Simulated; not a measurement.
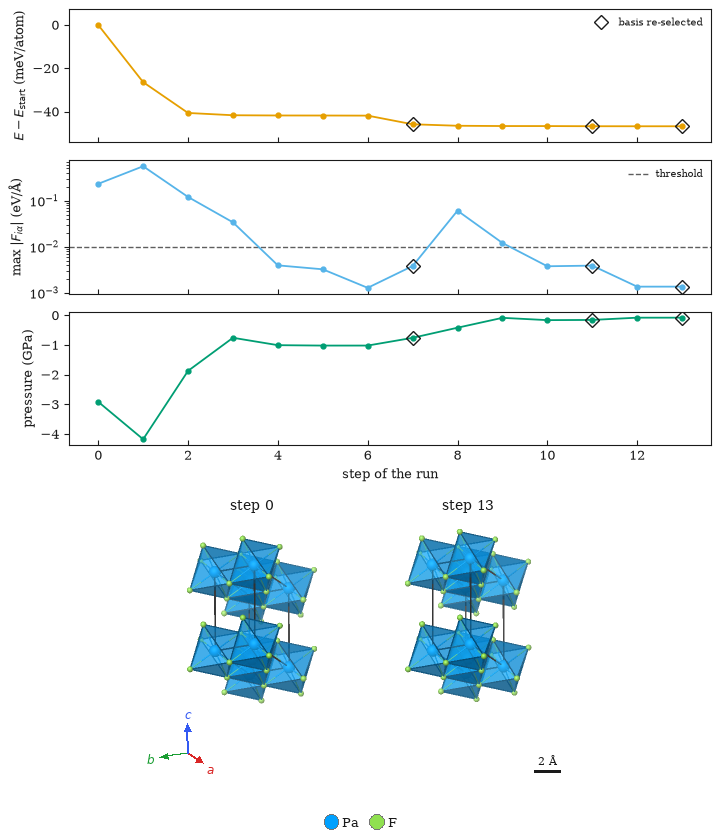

First and last geometry of a relaxation of a crystal of PaF2 (built on the CdI2 type), with the history of the run. Style: polyhedral. Shown: the conventional cell (2 times the calculation's cell), from a free direction. Lengths and directions refer to the drawn axes.

Computed with DFT PBE+U, scalar-relativistic, plane waves, PAW. Set-up: plane-wave cutoff 420 eV; k-point mesh 10 × 10 × 6; occupations gaussian; smearing width 0.05 eV; U Pa 3.0 eV; collinear spin; cell relaxed at fixed volume; force threshold 0.01 eV/Å; at most 40 steps.

> Did the run converge, and what did it change?

It converged. After 10 accepted moves (13 points after the start) the energy has fallen by 46.8 meV per atom. The largest force component goes from 0.23 to 0.0014 eV/Å. The pressure goes from −2.91 to −0.08 GPa. At 3 points the geometry stayed and the basis and grid were re-selected for the new cell (energy shift of 4.0 meV per atom at most each time). The largest moves relative to the cell, 0.13 Å, are those of F atoms. Pa stays in place. The drawn cell changes at constant volume: a 5.941 → 5.699 Å (−4.1 %), b 3.464 → 3.320 Å (−4.2 %), c 6.544 → 7.119 Å (+8.8 %). Some distances before and after: Pa–Pa 3.464 → 3.320 Å, Pa–Pa 3.439 → 3.298 Å, F–Pa 2.561 → 2.448 Å, F–Pa 2.494 → 2.512 Å. Bond angles that change, for instance: F–Pa–F 88.0° → 82.7°, Pa–F–Pa 88.0° → 82.7°, F–Pa–F 92.0° → 97.3°. The space group stays C2/m (No. 12). The run may lie on a higher electronic state than the lowest, so the end point isn't shown to be the ground-state structure. Cost: 8.6 min on 2 threads of Intel(R) Xeon(R) 6975P-C (Granite Rapids), on a shared host, peak memory 1.4 GiB.
